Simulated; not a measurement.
**F2H6O3Si2: density, localisation and related maps**

Input

```
crystal:
  periodic: [false, false, false]
  atoms:
    - {symbol: Si, position_ang: [0.061328, 0.555485, 1.138306]}
    - {symbol: O, position_ang: [0.013752, 0.092944, -0.692717]}
    - {symbol: Si, position_ang: [-0.622453, -1.227550, -1.460724]}
    - {symbol: F, position_ang: [0.592541, 0.977326, 2.599124]}
    - {symbol: F, position_ang: [-0.254313, -0.970492, 1.506255]}
    - {symbol: O, position_ang: [-1.145384, 1.631383, 1.010607]}
    - {symbol: H, position_ang: [1.243100, 0.437754, -0.480161]}
    - {symbol: O, position_ang: [1.659184, 0.949703, 0.434493]}
    - {symbol: H, position_ang: [-2.047955, -1.369737, -1.077246]}
    - {symbol: H, position_ang: [-0.516418, -0.987034, -2.922029]}
    - {symbol: H, position_ang: [0.126429, -2.461921, -1.116363]}
    - {symbol: H, position_ang: [-1.570819, 1.658738, 0.152877]}
    - {symbol: H, position_ang: [2.461006, 0.713301, 0.907678]}
basis:
  gaussian: {orbitals: def2-TZVPP}
hamiltonian: {xc: pbe0, dispersion: d4}
output: {orbitals: {seedname: orbitals}}
```

Run with:

```sh
dft run in.yaml --threads 4 --pin off --events-out ev --progress --plain --max-ram 41984MiB --backend cuda --devices 0, --max-vram 37GiB
```

A transition-state structure; geometry: PBE0-D4/def2-TZVP.

Method: RKS PBE0-D4/def2-TZVPP.

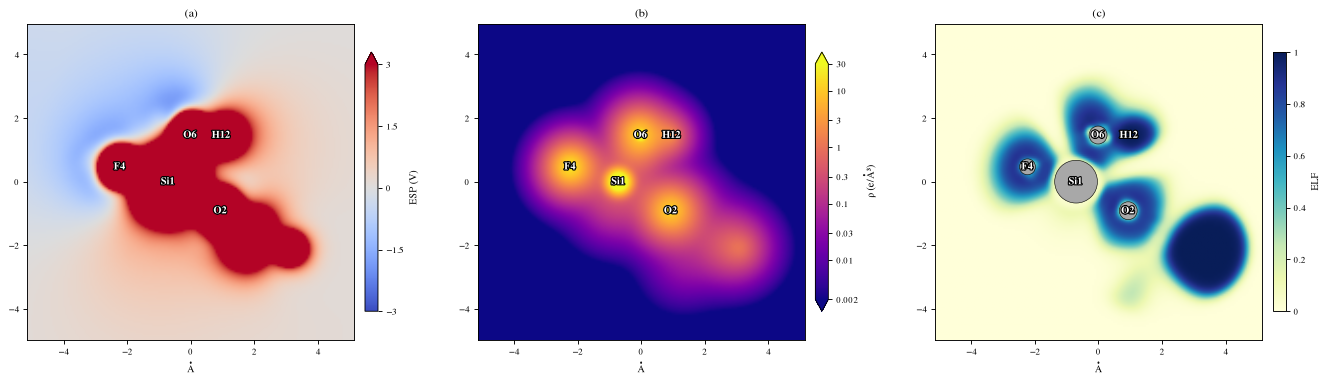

Figure 1. (a) electrostatic potential; (b) total electron density; (c) ELF on the plane of atoms Si1, O6 and H12. Grey discs cover the atomic cores in the ELF map.

> Interpret the plot.

Atoms in the plane: Si, O, F and H. Si–F (1.61 Å): ρ is about 1.1 e/Å³ halfway; the ELF peaks at about 0.85 in the valence shell of F, 0.6 Å from its nucleus, and is about 0.50 at the midpoint. Si–O (1.62 Å): the density is about 1.3 e/Å³ at the midpoint; the ELF peaks at about 0.85 between the atoms; a short, strongly polar bond. O–H (0.96 Å): ρ is about 3.8 e/Å³ halfway; the ELF climbs to about 1 towards the hydrogen, as it does in any bond to H: an ordinary covalent bond to hydrogen. The ELF also peaks beside O2, F4 and O6, away from the bonds: lone-pair regions. In this plane, outside the dense part of the molecule, the potential is most negative (−1.8 V) near O6.

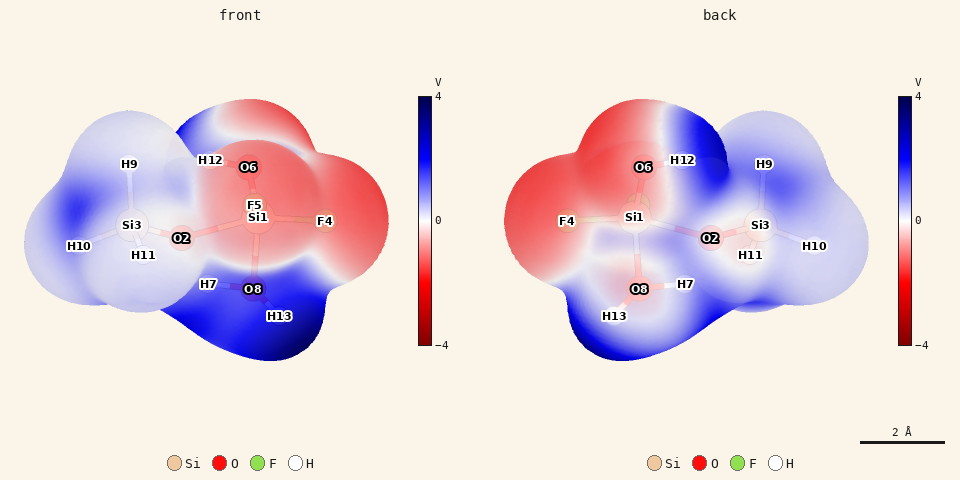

Figure 2. The molecular electrostatic potential painted on the density surface at 0.002 e/bohr³, seen from the front and from behind; the colour scale runs from red (negative) to blue (positive).

> Which sites attract a positive test charge, and which a negative one?

A positive charge is drawn to the negative regions and a negative charge to the positive ones. The most negative region (about −1.6 V) lies over O6, the most positive (about +3.6 V) over H13. O6 is a likely acceptor of a hydrogen bond.

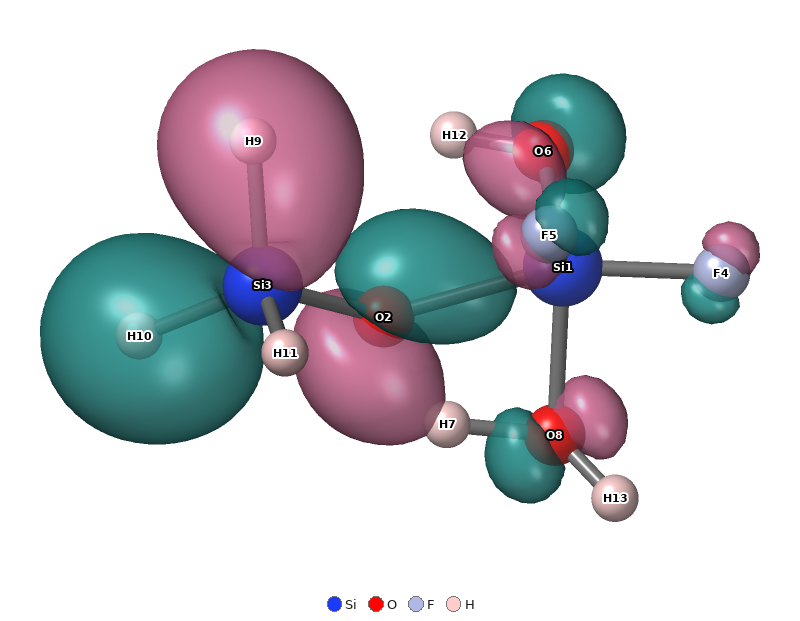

Figure 3. The HOMO−1 at ±0.1 Å⁻³ᐟ² (teal and pink are the two phases), seen at a tilt.

> What is the character of this orbital?

It lies mainly on Si3 (about 25 %), O2 (about 25 %), H10 (about 20 %) and H9 (about 15 %). Its energy is −9.35 eV.

Timing: the PBE0-D4/def2-TZVPP run behind this (13 atoms in its input) took 3.1 s of wall time on one NVIDIA H100 GPU, with 4 threads of AMD EPYC 7R13. The host and GPU were shared, and the program was a development build.
